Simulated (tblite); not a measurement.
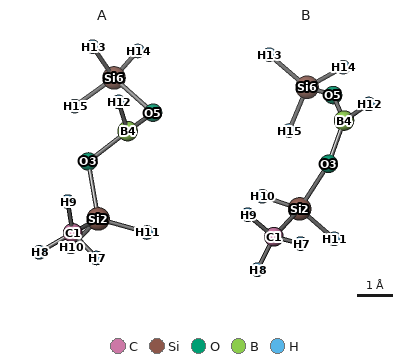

Two geometries of CH$_{9}$BO$_{2}$Si$_{2}$, drawn at one scale. One is the start of a relaxation, the other its converged end. A ball-and-stick model, seen from a free direction.

Theory: GFN2-xTB geometry optimisation, gas phase (tblite). 

### Which of the two is the end point?

Structure B is the relaxed one. The largest move after the best rigid fit is that of H10, 1.49 Å. Largest moves by element: H 1.49 Å, O 1.38 Å, B 0.61 Å, Si 0.42 Å, C 0.20 Å. Near-neighbour distances that change, for instance: B4–Si6 2.536 → 2.860 Å, B4–O5 1.462 → 1.330 Å, O5–Si6 1.718 → 1.613 Å, Si2–O3 1.720 → 1.620 Å. Among the angles between lasting bonds that change: B4–O5–Si6 105.5° → 152.5°, Si2–O3–B4 113.0° → 150.1°, O3–Si2–H11 113.9° → 105.3°. Among other motions, groups turn about Si2–O3 by about 120°, C1–Si2 by about 80°, O5–Si6 by about 55°. After 175 geometry steps the energy has fallen by 2.155 eV. The run took 1.7 s on 1 thread of Arm Neoverse N1, with other jobs on the host.
